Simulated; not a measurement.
# CsLi2ScS3: what a guessed cell relaxes into

Aim: relax a trial structure of CsLi2ScS3 and see where it ends.

Program: an electronic-structure code. Level of theory: DFT PBE, scalar-relativistic, plane waves, PAW. These are calculated values, not measurements.

## 1. The structure to begin with

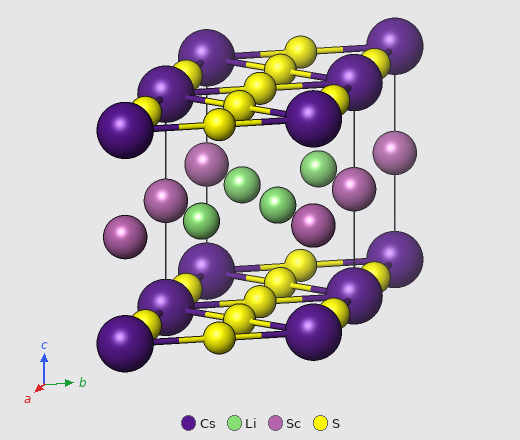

Start, viewed slightly off an axis; caesium purple, lithium green, scandium pink, sulfur yellow. 2×1×1 cells are drawn. Atoms on the faces are drawn again on the opposite ones.

Structure file:

```xyz
7
Lattice="5.9038 0.0000 0.0000 -2.9519 5.1129 0.0000 0.0000 0.0000 6.4739" Properties=species:S:1:pos:R:3 pbc="T T T"
Cs    0.0000    0.0000    0.0000
Li    0.0000    3.4086    3.2369
Li    2.9519    1.7043    3.2369
Sc    0.0000    0.0000    3.2369
S     2.9519    0.0000    0.0000
S    -1.4760    2.5564    0.0000
S     1.4760    2.5564    0.0000
```

The cell is invented: random cell by space group and Wyckoff sites (P6/mmm, No. 191). Its size is a rough estimate.

## 2. A first look at the guess

The input, input.yaml:

```yaml
crystal:
  lattice:
    - [5.90383811, 0.0, 0.0]
    - [-2.95191905, 5.11287378, 0.0]
    - [0.0, 0.0, 6.47388392]
  atoms:
    - { symbol: Cs, position: [0.0, 0.0, 0.0] }
    - { symbol: Li, position: [0.33333333, 0.66666667, 0.5] }
    - { symbol: Li, position: [0.66666667, 0.33333333, 0.5] }
    - { symbol: Sc, position: [0.0, 0.0, 0.5] }
    - { symbol: S, position: [0.5, 0.0, 0.0] }
    - { symbol: S, position: [0.0, 0.5, 0.0] }
    - { symbol: S, position: [0.5, 0.5, 0.0] }
basis:
  ecutwfc: 420
kpoints:
  mp_grid: { grid: [3, 3, 4] }
hamiltonian:
  xc: pbe
scf:
  occupations: { method: gaussian, width: 0.1 }
  lower_state_search: "off"
output:
  forces: true
  stress: true
  eigenvalues: true
```

Command:

```sh
dft run input.yaml --threads 1 --pin off --max-ram 2048MiB --backend cpu --events-out ev --progress --plain --runs-dir out
```

What it wrote, shortened:

```text
Warning: RAYON_NUM_THREADS=1 ignored (pool sized by the plan → 1); use --threads N
[...]
Pseudopotentials: kind: paw
Pseudopotential: Cs, paw, valence charge 9, recommended cutoff 420 eV (normal), Cs.paw
Pseudopotential: Li, paw, valence charge 3, recommended cutoff 420 eV (normal), Li.paw
Pseudopotential: Sc, paw, valence charge 11, recommended cutoff 420 eV (normal), Sc.paw
Pseudopotential: S, paw, valence charge 6, recommended cutoff 420 eV (normal), S.paw
Functional definition: PBE
[...]
Crystal: 7 atoms, lattice volume = 195.418 Å³
Basis set: ecut = 420 eV, 3825 PW (Γ), exchange–correlation on 80×80×90 points (8 copies of the dense FFT grid, shifted against one another)
[...]
Free energy (F): -10917.365316 eV
[...]
E sigma→0 (E₀):  -10917.324453 eV
Entropy (-TS):   -0.081725 eV (-11.675 meV/atom)
Fermi energy:    4.233635 eV
[...]
--- Forces (eV/Å), atoms counted from 1 ---
  atom   1  Cs     0.00000000    -0.00000000     0.00000000
  atom   2  Li    -0.00000000    -0.00000000    -0.00000000
  atom   3  Li     0.00000000     0.00000000     0.00000000
  atom   4  Sc    -0.00000000    -0.00000000     0.00000000
  atom   5  S      0.00000000    -0.00000000     0.00000000
  atom   6  S      0.00000000     0.00000000    -0.00000000
  atom   7  S      0.00000000     0.00000000     0.00000000
[...]
--- Stress (GPa, compression-positive) ---
        4.644583       0.000000      -0.000000
       -0.000000       4.644583      -0.000000
       -0.000000      -0.000000      -5.074516
  P = ⅓ Tr σ = 1.4049 GPa (14.049 kbar)
--- Band table (eV; the first three rows and the last of 9) ---
[...]
```

Run time: 3.6 s. Hardware: 1 thread of Arm Neoverse V2, shared host; peak memory 0.43 GiB.

From the probe: pressure 1.4 GPa, largest force 0.00 eV/Å, gap on this mesh none (metal). A guess like this is first relaxed loosely on the coarse mesh.

(Continued in part 2 of 3.)
